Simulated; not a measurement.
# Mg2Re: one candidate structure

Where does Mg2Re go from the start given, cadmium chloride type (R-3m, No. 166)?

Program: an electronic-structure code. Level of theory: DFT PBE, scalar-relativistic, plane waves, PAW. These are calculated values, not measurements.

**1. The starting structure**

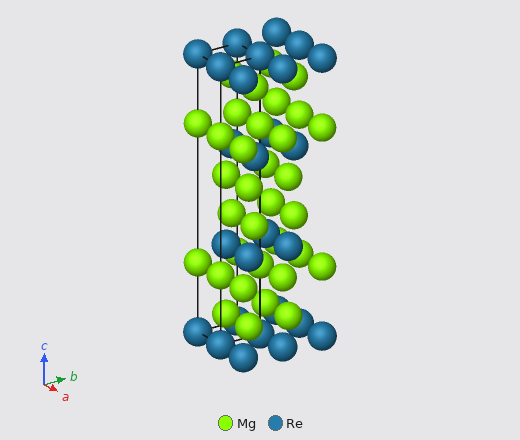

The starting structure, seen slightly off an axis (magnesium green, rhenium blue). 2×2×1 cells are drawn. Atoms on the faces are drawn again on the opposite ones. The cell drawn here is the conventional one.

As a file:

```cif
data_structure
_symmetry_space_group_name_H-M 'P 1'
_symmetry_Int_Tables_number 1
_cell_length_a 5.5688
_cell_length_b 5.5688
_cell_length_c 5.5688
_cell_angle_alpha 36.030
_cell_angle_beta 36.030
_cell_angle_gamma 36.030
_cell_volume 53.45
loop_
_atom_site_label
_atom_site_type_symbol
_atom_site_fract_x
_atom_site_fract_y
_atom_site_fract_z
_atom_site_occupancy
Mg1 Mg 0.75000 0.75000 0.75000 1
Mg2 Mg 0.25000 0.25000 0.25000 1
Re1 Re 0.00000 0.00000 0.00000 1
```

**2. Probe: one point at the start**

The input, input.yaml:

```yaml
crystal:
  lattice:
    - [1.7222301742, 0.9943300547, 5.2015756949]
    - [-1.7222301742, 0.9943300547, 5.2015756949]
    - [0.0, -1.9886601094, 5.2015756949]
  atoms:
    - { symbol: Mg, position: [0.75, 0.75, 0.75] }
    - { symbol: Mg, position: [0.25, 0.25, 0.25] }
    - { symbol: Re, position: [0.0, 0.0, 0.0] }
basis:
  ecutwfc: 420
kpoints:
  mp_grid: { grid: [6, 6, 6] }
hamiltonian:
  xc: pbe
scf:
  occupations: { method: gaussian, width: 0.1 }
  lower_state_search: "off"
output:
  forces: true
  stress: true
  eigenvalues: true
```

The run is started by

```bash
$ dft run input.yaml --threads 1 --pin off --max-ram 2560MiB --backend cpu --events-out ev --progress --plain --runs-dir out
```

Standard output, shortened:

```text
Warning: RAYON_NUM_THREADS=1 ignored (pool sized by the plan → 1); use --threads N
[...]
Pseudopotentials: kind: paw
Pseudopotential: Mg, paw, valence charge 10, recommended cutoff 420 eV (normal), Mg.paw
Pseudopotential: Re, paw, valence charge 15, recommended cutoff 420 eV (normal), Re.paw
Functional definition: PBE
[...]
Crystal: 3 atoms, lattice volume = 53.445 Å³
Basis set: ecut = 420 eV, 1037 PW (Γ), FFT grids on a1−a3, a2−a3, a3, exchange–correlation on 48×48×80 points (8 copies of the dense FFT grid, shifted against one another)
Bands: 22, of which v1, the nominal top of the filled ones, is band 18 counted from 1 (17 counted from 0)
Symmetry: 12 space group operations
[...]
SCF iter   7: F=-14710.514718 eV  HF=-14710.514718 eV  |F-HF|=2.96e-8  |Δ(HF+E_count)|=   5.91e-9  Δρ=1.48e-5  dr2=8.78e-8  ethr=2.86e-10  ⟨swp⟩=4.2  Hψ=2969  notcnv=0
[...]
SCF converged after 7 iterations
Free energy (F): -14710.514718 eV
[...]
E sigma→0 (E₀):  -14710.506750 eV
Entropy (-TS):   -0.015936 eV (-5.312 meV/atom)
Fermi energy:    10.941398 eV
[...]
--- Forces (eV/Å), atoms counted from 1 ---
  atom   1  Mg    -0.00000000    -0.00000000     4.63711895
  atom   2  Mg     0.00000000     0.00000000    -4.63711895
  atom   3  Re    -0.00000000     0.00000000     0.00000000
[...]
--- Stress (GPa, compression-positive) ---
       23.598467       0.000000       0.000000
        0.000000      23.598467      -0.000000
        0.000000      -0.000000      33.444247
  P = ⅓ Tr σ = 26.8804 GPa (268.804 kbar)
--- Band table (eV; the first three rows and the last of 32) ---
[... band rows left out ...]
[...]
```

It took 2 s on 1 thread of Arm Neoverse V2, shared host; peak memory 0.31 GiB.

The probe gives pressure 26.9 GPa, largest force 4.64 eV/Å, gap on this mesh none (metal). Stress or forces are large, so a loose relaxation on a coarse mesh comes first.

(Part 1 of 3 ends here.)
